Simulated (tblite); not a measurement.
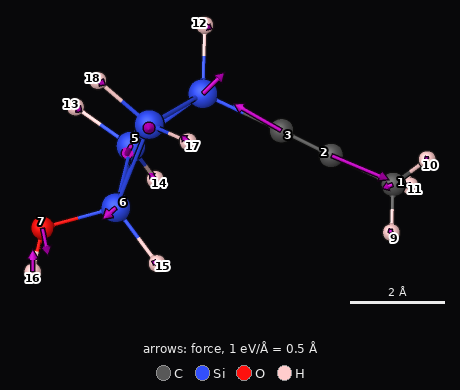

Starting geometry of C₃H₁₀OSi₄ with the computed forces as purple arrows. A ball-and-stick model, seen face on.

Theory: GFN2-xTB geometry optimisation, gas phase in tblite 0.8.0. 

Question: What follows when this structure is relaxed?

Answer: It isn't relaxed: the largest force vector, on a C atom, is 2.75 eV/Å. The final displacements have little in common with the starting forces (cosine between the two patterns 0.08). An H atom moves most after the best rigid fit: 2.06 Å. Largest moves by element: H 2.06 Å, O 1.17 Å, Si 0.67 Å, C 0.64 Å. Among the contacts that change: Si–Si 2.280 → 2.369 Å, Si–Si 2.291 → 2.355 Å, C–C 1.472 → 1.447 Å, H–O 0.977 → 0.953 Å. Among the angles between lasting bonds that change: O–Si–Si 114.3° → 103.9°, H–Si–H 113.1° → 102.9°, C–Si–H 112.7° → 102.5°. Among other motions, torsion angles change about Si–Si by about 40°, O–Si by about 40°, Si–Si by about 35°. Over 129 geometry steps the energy falls by 53.8 kJ/mol. Cost: 1.7 s on 1 thread of Intel(R) Xeon(R) Platinum 8488C, with other jobs on the host.
